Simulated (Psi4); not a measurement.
Property calculation of CH₅BO

The run: property calculation of CH₅BO. Method and program: PKZB/STO-6G, RKS (Psi4 1.11).

A bond length was changed on purpose from its optimised value.

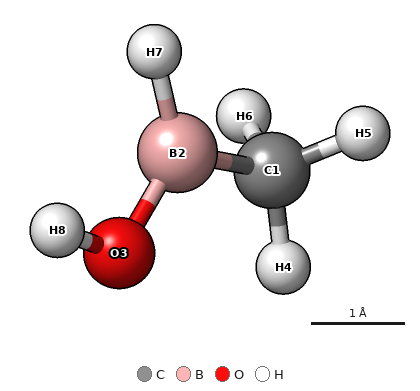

Fig. 1: The structure (ball-and-stick view, seen at an oblique angle; atoms are numbered from 1 in the order of the input). Bond lengths as drawn: B–C 1.56 Å, B–H 1.21 Å, B–O 1.36 Å, C–H 1.09 to 1.10 Å and H–O 1.06 Å.

### The input (calc.py)
```python
import psi4

psi4.set_memory('1600 MB')
psi4.set_num_threads(1)
psi4.core.set_output_file('run.log', False)

molecule = psi4.geometry("""
0 1
C
B 1 1.558562
O 2 1.356574 1 119.43681
H 1 1.091635 2 113.37734 3 -0.00769
H 1 1.095844 4 108.73921 2 122.90234
H 1 1.095819 4 108.74515 5 114.19952
H 2 1.206787 3 118.74675 1 -179.96278
H 3 1.0558 2 113.10112 7 0.00149
""")

psi4.set_options({
    'scf_type': 'pk',
})

E, wfn = psi4.energy('pkzb/STO-6G', molecule=molecule, return_wfn=True)
psi4.oeprop(wfn, 'MULTIPOLE(3)', 'DIPOLE', 'WIBERG_LOWDIN_INDICES', 'ESP_AT_NUCLEI', 'MAYER_INDICES', title='PKZB')
print('E =', round(E, 9))
for k, v in sorted(psi4.core.scalar_variables().items()):
    print(f'{k:45s} {v:18.10f}')
```

Hardware: 1 thread of INTEL XEON PLATINUM @ 2.10GHz (Emerald Rapids), 24 GiB of memory available, shared host.

Run as:
```bash
python calc.py
```

### Output
```
=> Loading Basis Set <=

    Name: STO-6G
    Role: ORBITAL
    Keyword: BASIS

         ---------------------------------------------------------
                                   SCF
                              RKS Reference
                        1 Threads,   1525 MiB Core
         ---------------------------------------------------------

  ==> Geometry <==

    Molecular point group: c1
    Full point group: C1

    Geometry (in Angstrom), charge = 0, multiplicity = 1:

       Center              X                  Y                   Z               Mass
    ------------   -----------------  -----------------  -----------------  -----------------
         C           -0.000029514749     0.427859809461    -1.295679007134    12.000000000000
         B           -0.000029514749     0.427859809461     0.262882992866    11.009305360000
         O           -0.000029514749    -0.753578109651     0.929589420584    15.994914619570
         H            0.000104972784    -0.574164635611    -1.728823286349     1.007825032230
         H            0.871192950725     0.974803858338    -1.673432492078     1.007825032230
         H           -0.871389565908     0.974623042951    -1.673304361828     1.007825032230
         H            0.000657810192     1.453316643960     0.899100464751     1.007825032230
         H            0.000576093731    -0.637067044723     1.978940860755     1.007825032230

  Running in c1 symmetry.

  Rotational constants: A =      1.60163  B =      0.28688  C =      0.25455 [cm^-1]
  Rotational constants: A =  48015.55884  B =   8600.54373  C =   7631.09841 [MHz]
  Nuclear repulsion =   66.105484139625574

  Charge       = 0
  Multiplicity = 1
  Electrons    = 24
  Nalpha       = 12
  Nbeta        = 12

  ==> Algorithm <==

  SCF Algorithm Type is PK.
  DIIS enabled.
  MOM disabled.
  Fractional occupation disabled.
  Guess Type is SAD.
  Energy threshold   = 1.00e-06
  Density threshold  = 1.00e-06
  Integral threshold = 1.00e-12

  ==> Primary Basis <==

  Basis Set: STO-6G
    Blend: STO-6G
    Number of shells: 14
    Number of basis functions: 20
    Number of Cartesian functions: 20
    Spherical Harmonics?: true
    Max angular momentum: 1

  ==> DFT Potential <==

   => LibXC <=

    Version 7.1.2

   => Composite Functional: PKZB <=

    PKZB Meta-GGA XC Functional

    Deriv               =              1
    GGA                 =           TRUE
    Meta                =           TRUE

    Exchange Hybrid     =          FALSE
    MP2 Hybrid          =          FALSE

   => Exchange Functionals <=

    1.0000   XC_MGGA_X_PKZB

   => Correlation Functionals <=

    1.0000   XC_MGGA_C_PKZB

   => LibXC Density Thresholds  <==

    XC_MGGA_C_PKZB:  1.00E-13
    XC_MGGA_X_PKZB:  1.00E-15

   => Molecular Quadrature <=

    Radial Scheme          =       TREUTLER
    Pruning Scheme         =           NONE
    Nuclear Scheme         =       TREUTLER

    Blocking Scheme        =         OCTREE
    BS radius alpha        =              1
    Pruning alpha          =              1
    Radial Points          =             75
    Spherical Points       =            302
    Total Points           =         172861
    Total Blocks           =           1362
    Max Points             =            256
    Max Functions          =             20
    Weights Tolerance      =       1.00E-15

  ==> Integral Setup <==

  Using in-core PK algorithm.
   Calculation information:
      Number of atoms:                   8
      Number of AO shells:              14
      Number of primitives:             84
      Number of atomic orbitals:        20
      Number of basis functions:        20

      Integral cutoff                 1.00e-12
      Number of threads:                 1

  Performing in-core PK
  Using 44310 doubles for integral storage.
  We computed 5460 shell quartets total.
  Whereas there are 5565 unique shell quartets.

  ==> DiskJK: Disk-Based J/K Matrices <==

    J tasked:                  Yes
    K tasked:                   No
    wK tasked:                  No
    Memory [MiB]:              899
    Schwarz Cutoff:          1E-12

  Cached 100.0% of DFT collocation blocks in 0.239 [GiB].

  Minimum eigenvalue in the overlap matrix is 2.1642066761E-01.
  Reciprocal condition number of the overlap matrix is 9.0991517314E-02.
    Using symmetric orthogonalization.

  ==> Pre-Iterations <==

  SCF Guess: Superposition of Atomic Densities via on-the-fly atomic UHF (no occupation information).

   -------------------------
    Irrep   Nso     Nmo
   -------------------------
     A         20      20
   -------------------------
    Total      20      20
   -------------------------

  ==> Iterations <==

                        Total Energy        Delta E     RMS |[F,P]|

   @RKS iter SAD:  -138.99662479733354   -1.38997e+02   0.00000e+00
   @RKS iter   1:  -140.50546591880186   -1.50884e+00   6.26522e-03 ADIIS/DIIS
   @RKS iter   2:  -140.49709754178127    8.36838e-03   9.21752e-03 ADIIS/DIIS
   @RKS iter   3:  -140.51617658930735   -1.90790e-02   2.24544e-03 ADIIS/DIIS
   @RKS iter   4:  -140.51754847785401   -1.37189e-03   5.08277e-04 ADIIS/DIIS
   @RKS iter   5:  -140.51760929197565   -6.08141e-05   8.78102e-05 DIIS
   @RKS iter   6:  -140.51761147431577   -2.18234e-06   1.17606e-05 DIIS
   @RKS iter   7:  -140.51761151970166   -4.53859e-08   1.70141e-06 DIIS
   @RKS iter   8:  -140.51761152055468   -8.53021e-10   1.72299e-07 DIIS
  Energy and wave function converged.

  ==> Post-Iterations <==

   Electrons on quadrature grid:
      Ntotal   =   23.9999935585 ; deviation = -6.442e-06

    Orbital Energies [Eh]
    ---------------------

    Doubly Occupied:

       1A    -18.813152     2A     -9.815205     3A     -6.399014
       4A     -0.888668     5A     -0.582327     6A     -0.421603
       7A     -0.338962     8A     -0.303422     9A     -0.282065
      10A     -0.244710    11A     -0.201975    12A     -0.166571

    Virtual:

      13A      0.099010    14A      0.203761    15A      0.399579
      16A      0.439526    17A      0.445599    18A      0.467242
      19A      0.537473    20A      0.601956

    Final Occupation by Irrep:
              A
    DOCC [    12 ]
    NA   [    12 ]
    NB   [    12 ]

  @RKS Final Energy:  -140.51761152055468

   => Energetics <=

    Nuclear Repulsion Energy =             66.1054841396255739
    One-Electron Energy =                -322.0944119647767820
    Two-Electron Energy =                 135.3456905880070735
    DFT Exchange-Correlation Energy =     -19.8743742834105248
    Empirical Dispersion Energy =           0.0000000000000000
    VV10 Nonlocal Energy =                  0.0000000000000000
    Total Energy =                       -140.5176115205546807

Computation Completed

Properties will be evaluated at   0.000000,   0.000000,   0.000000 [a0]

Properties computed using the SCF density matrix

 Multipole Moments:

 ------------------------------------------------------------------------------------
     Multipole            Electronic (a.u.)      Nuclear  (a.u.)        Total (a.u.)
 ------------------------------------------------------------------------------------

 L = 1.  Multiply by 2.5417464519 to convert [e a0] to [Debye]
 Dipole X            :         -0.0010309            0.0010988            0.0000679
 Dipole Y            :         -1.7435665            1.6428238           -0.1007428
 Dipole Z            :          2.8215597           -2.3063399            0.5152198
 Magnitude           :                                                    0.5249767

 ------------------------------------------------------------------------------------

	total time  =          5 seconds =       0.08 minutes

Properties will be evaluated at   0.000000,   0.000000,   0.000000 [a0]

Properties computed using the PKZB density matrix

 Multipole Moments:

 ------------------------------------------------------------------------------------
     Multipole            Electronic (a.u.)      Nuclear  (a.u.)        Total (a.u.)
 ------------------------------------------------------------------------------------

 L = 1.  Multiply by 2.5417464519 to convert [e a0] to [Debye]
 Dipole X            :         -0.0010309            0.0010988            0.0000679
 Dipole Y            :         -1.7435665            1.6428238           -0.1007428
 Dipole Z            :          2.8215597           -2.3063399            0.5152198
 Magnitude           :                                                    0.5249767

 L = 2.  Multiply by 1.3450342976 to convert [e a0^2] to [Debye ang]
 Quadrupole XX       :        -18.1768066            5.4219396          -12.7548670
 Quadrupole XY       :         -0.0028609            0.0019057           -0.0009552
 Quadrupole XZ       :         -0.0054179            0.0062085            0.0007906
 Quadrupole YY       :        -54.9410658           40.3691926          -14.5718732
 Quadrupole YZ       :         37.0217198          -37.8229153           -0.8011955
 Quadrupole ZZ       :       -120.0167500          109.4355536          -10.5811965
 Traceless XX        :         46.2014009          -46.3202890           -0.1188881
 Traceless YY        :          9.4371417          -11.3730360           -1.9358943
 Traceless ZZ        :        -55.6385426           57.6933250            2.0547824

 L = 3.  Multiply by 0.7117614979 to convert [e a0^3] to [Debye ang^2]
 Octupole XXX        :          0.0000734           -0.0030218           -0.0029484
 Octupole XXY        :        -12.8430394            9.9868928           -2.8561466
 Octupole XXZ        :         20.3835342          -17.1452850            3.2382492
 Octupole XYY        :         -0.0115869            0.0106934           -0.0008935
 Octupole XYZ        :         -0.0050034            0.0029199           -0.0020835
 Octupole XZZ        :         -0.0122545            0.0162848            0.0040302
 Octupole YYY        :        -25.6772170           12.9020517          -12.7751653
 Octupole YYZ        :        -12.0314118           13.4511466            1.4197349
 Octupole YZZ        :        -18.7904784           11.2735710           -7.5169074
 Octupole ZZZ        :        109.5217041          -84.9994870           24.5222170

 ------------------------------------------------------------------------------------

 Electrostatic potentials at the nuclear coordinates:
 ---------------------------------------------
   Center     Electrostatic Potential (a.u.)
 ---------------------------------------------
    1  C           -14.770809297813
    2  B           -11.527529679480
    3  O           -22.198047353180
    4  H            -1.191169716859
    5  H            -1.181027674622
    6  H            -1.181020613147
    7  H            -1.283867837687
    8  H            -1.031735004678
 ---------------------------------------------

 Multipole Moments:

 ------------------------------------------------------------------------------------
     Multipole            Electronic (a.u.)      Nuclear  (a.u.)        Total (a.u.)
 ------------------------------------------------------------------------------------

 L = 1.  Multiply by 2.5417464519 to convert [e a0] to [Debye]
 Dipole X            :         -0.0010309            0.0010988            0.0000679
 Dipole Y            :         -1.7435665            1.6428238           -0.1007428
 Dipole Z            :          2.8215597           -2.3063399            0.5152198
 Magnitude           :                                                    0.5249767

 ------------------------------------------------------------------------------------

  Mayer Bond Indices:

  Irrep: 1 Size: 8 x 8

                 1                   2                   3                   4                   5

    1     0.00000000000000     1.00584843818893     0.01037399933218     0.97758521410794     0.96285460273928
    2     1.00584843818893     0.00000000000000     1.41561594392994     0.00426581387876     0.01679708142041
    3     0.01037399933218     1.41561594392994     0.00000000000000     0.00310868600737     0.01199512430297
    4     0.97758521410794     0.00426581387876     0.00310868600737     0.00000000000000     0.00142880215017
    5     0.96285460273928     0.01679708142041     0.01199512430297     0.00142880215017     0.00000000000000
    6     0.96285333845811     0.01679833772690     0.01200096454246     0.00142819433266     0.00036404529383
    7     0.00446745650851     0.95564321117290     0.02012908579955     0.00755102028052     0.00055243715282
    8     0.01869808325391     0.01558303142233     0.91926588066786     0.00031660481637     0.00085463815006

                 6                   7                   8

    1     0.96285333845811     0.00446745650851     0.01869808325391
    2     0.01679833772690     0.95564321117290     0.01558303142233
    3     0.01200096454246     0.02012908579955     0.91926588066786
    4     0.00142819433266     0.00755102028052     0.00031660481637
    5     0.00036404529383     0.00055243715282     0.00085463815006
    6     0.00000000000000     0.00054962182862     0.00085251944024
    7     0.00054962182862     0.00000000000000     0.00252146674279
    8     0.00085251944024     0.00252146674279     0.00000000000000

  Atomic Valences:

 #  #
 Irrep: 1
      1:    3.942681132588855
      2:    3.430551857740161
      3:    2.392489684582332
      4:    0.995684335573794
      5:    0.994846731209531
      6:    0.994847021622825
      7:    0.991414299485717
      8:    0.958092224493560

  Wiberg Bond Indices using Orthogonal Lowdin Orbitals:

  Irrep: 1 Size: 8 x 8

                 1                   2                   3                   4                   5

    1     0.00000000000000     1.02911312970135     0.01454367043958     0.98306583434211     0.96479668007614
    2     1.02911312970135     0.00000000000000     1.53305453719788     0.00348726499316     0.01758512808153
    3     0.01454367043958     1.53305453719788     0.00000000000000     0.00353197529100     0.01304341805062
    4     0.98306583434211     0.00348726499316     0.00353197529100     0.00000000000000     0.00022810426556
    5     0.96479668007614     0.01758512808153     0.01304341805062     0.00022810426556     0.00000000000000
    6     0.96479221596280     0.01758898628190     0.01304824186122     0.00022834431114     0.00113884938083
    7     0.00159551099010     0.96100216953044     0.01835741459032     0.00768778217008     0.00053541364723
    8     0.01823871154928     0.00385067589569     0.94944090559666     0.00034236185313     0.00053193280234

                 6                   7                   8

    1     0.96479221596280     0.00159551099010     0.01823871154928
    2     0.01758898628190     0.96100216953044     0.00385067589569
    3     0.01304824186122     0.01835741459032     0.94944090559666
    4     0.00022834431114     0.00768778217008     0.00034236185313
    5     0.00113884938083     0.00053541364723     0.00053193280234
    6     0.00000000000000     0.00053259117259     0.00053035116975
    7     0.00053259117259     0.00000000000000     0.00247037689367
    8     0.00053035116975     0.00247037689367     0.00000000000000

  Atomic Valences:

 #  #
 Irrep: 1
      1:    3.976145753061367
      2:    3.565681891681947
      3:    2.545020163027278
      4:    0.998571667226194
      5:    0.997859526304244
      6:    0.997859580140231
      7:    0.992181258994426
      8:    0.975405315760522
```

### Standard output
```
E = -140.517611521
CURRENT ENERGY                                   -140.5176115206
CURRENT REFERENCE ENERGY                         -140.5176115206
DD SOLVATION ENERGY                                 0.0000000000
DFT FUNCTIONAL TOTAL ENERGY                      -140.5176115206
DFT TOTAL ENERGY                                 -140.5176115206
DFT VV10 ENERGY                                     0.0000000000
DFT XC ENERGY                                     -19.8743742834
ESP AT CENTER 1                                   -14.7708092978
ESP AT CENTER 2                                   -11.5275296795
ESP AT CENTER 3                                   -22.1980473532
ESP AT CENTER 4                                    -1.1911697169
ESP AT CENTER 5                                    -1.1810276746
ESP AT CENTER 6                                    -1.1810206131
ESP AT CENTER 7                                    -1.2838678377
ESP AT CENTER 8                                    -1.0317350047
GRID ELECTRONS ALPHA                               11.9999967792
GRID ELECTRONS BETA                                11.9999967792
GRID ELECTRONS TOTAL                               23.9999935585
NUCLEAR REPULSION ENERGY                           66.1054841396
ONE-ELECTRON ENERGY                              -322.0944119648
PCM POLARIZATION ENERGY                             0.0000000000
PE ENERGY                                           0.0000000000
SCF ITERATION ENERGY                             -140.5176115206
SCF ITERATIONS                                      8.0000000000
SCF TOTAL ENERGY                                 -140.5176115206
TWO-ELECTRON ENERGY                               135.3456905880
XC GRID RADIAL POINTS                              75.0000000000
XC GRID SPHERICAL POINTS                          302.0000000000
XC GRID TOTAL POINTS                           172861.0000000000
```

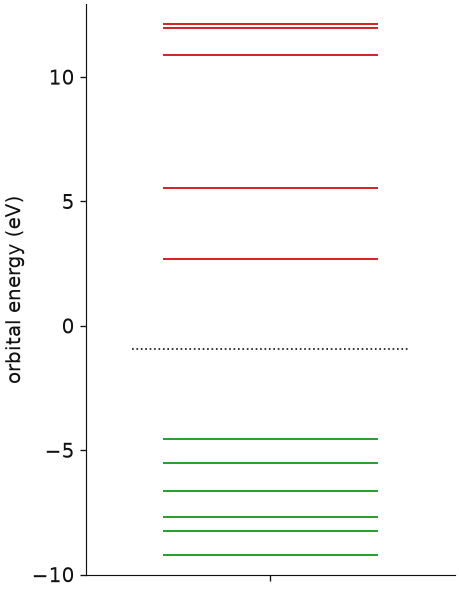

Fig. 2: Orbital energies near the frontier; the dotted line parts filled from empty levels, and levels within 0.02 eV of each other stand side by side. Highest filled −4.53 eV, lowest empty 2.69 eV, 7.22 eV apart.

### Key numbers

| quantity | value |
| --- | --- |
| outcome | converged |
| total energy | −140.517612 hartree |
| basis functions | 20 |
| HOMO | −4.53 eV |
| LUMO | 2.69 eV |
| dipole moment | 1.33 D |
| wall time | 6.3 s |
| peak memory | 0.46 GiB |
